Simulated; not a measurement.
# Pt/BeO/Re, plane by plane

A film of BeO between Pt and Re, with empty space beyond the electrodes. The picture shows the structure after relaxing the atoms with PBE.

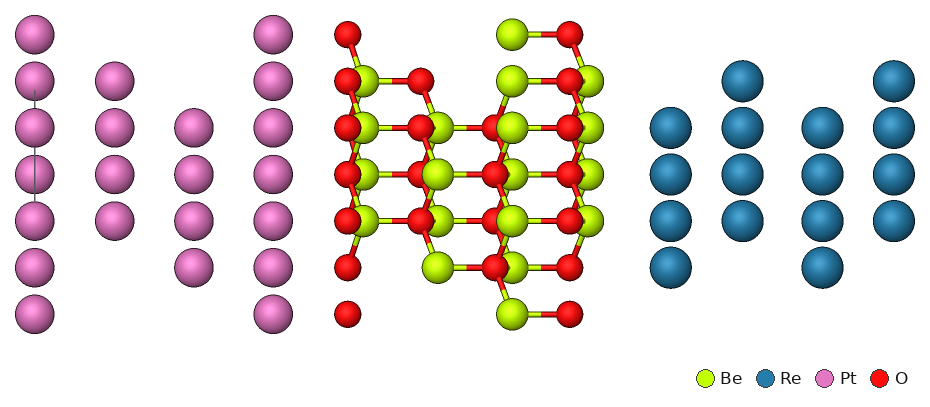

BeO has the zinc-blende structure here. Left to right the picture shows four planes of Pt, eight planes that each hold Be or O, and four planes of Re. From its first to its last plane the BeO film measures 7.10 Å. Next to it the electrodes' nearest planes stand 2.20 Å away on the left and 2.45 Å on the right. To share one net in the plane, the materials are stretched (+) or compressed (−) along the interface: Pt by −1.9 %, BeO by +2.0 % and Re by −0.6 %.

| plane | atoms | distance to the next (Å) |
| --- | --- | --- |
| 1 | 1 Pt | 2.36 |
| 2 | 1 Pt | 2.34 |
| 3 | 1 Pt | 2.34 |
| 4 | 1 Pt | 2.20 |
| 5 | 1 O | 0.45 |
| 6 | 1 Be | 1.70 |
| 7 | 1 O | 0.51 |
| 8 | 1 Be | 1.69 |
| 9 | 1 O | 0.51 |
| 10 | 1 Be | 1.70 |
| 11 | 1 O | 0.54 |
| 12 | 1 Be | 2.45 |
| 13 | 1 Re | 2.12 |
| 14 | 1 Re | 2.36 |
| 15 | 1 Re | 2.11 |
| 16 | 1 Re |  |

Measured cost: 88 s on 4 threads of Arm Neoverse V1, shared host (relaxation of atoms, PBE, BeRePtO, 16 atoms, k-mesh 12×12×1, cutoff 420 eV).
